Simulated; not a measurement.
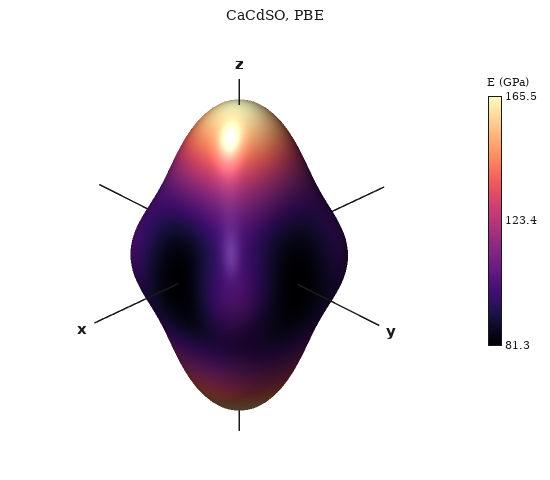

The plot gives the computed Young's modulus as a surface whose radius and colour give its value in each direction for CaCdSO, space group P4/mmm (No. 123) (cell built by us, not taken from a database).

The given structure:
```
CELL_PARAMETERS angstrom
3.87947 0.00000 0.00000
0.00000 3.87947 0.00000
0.00000 0.00000 4.93273
ATOMIC_POSITIONS crystal
Ca 0.50000 0.50000 0.50000
Cd 0.00000 0.00000 0.00000
S 0.00000 0.00000 0.50000
O 0.50000 0.50000 0.00000
```

How it was computed, with an electronic-structure code: elastic stress-strain coefficients at zero temperature from small strains of the given cell, Voigt order xx yy zz yz xz xy, Cartesian axes of the cell vectors; plane waves with PAW datasets, Γ-centred k mesh. Level: PBE, no spin polarisation.

wave cutoff 420 eV; k mesh 12×12×8; occupations Fermi–Dirac; smearing width 0.15 eV; ions clamped; strain amplitude 0.005.

How anisotropic is Young's modulus?

Answer. Over all directions E runs from 81 to 165 GPa, a ratio of 2.0.

What is E along the Cartesian axes and along their diagonal?

Answer. E is 81 GPa along x, 81 GPa along y and 165 GPa along z, and 101 GPa along the body diagonal x + y + z.

Limits of the calculation: metal sensitive to the k mesh.

Run time: the PBE elastic-constant run behind this (4 atoms in its input) took 3.3 min of wall time on one thread (processor not recorded). The program was a development build.
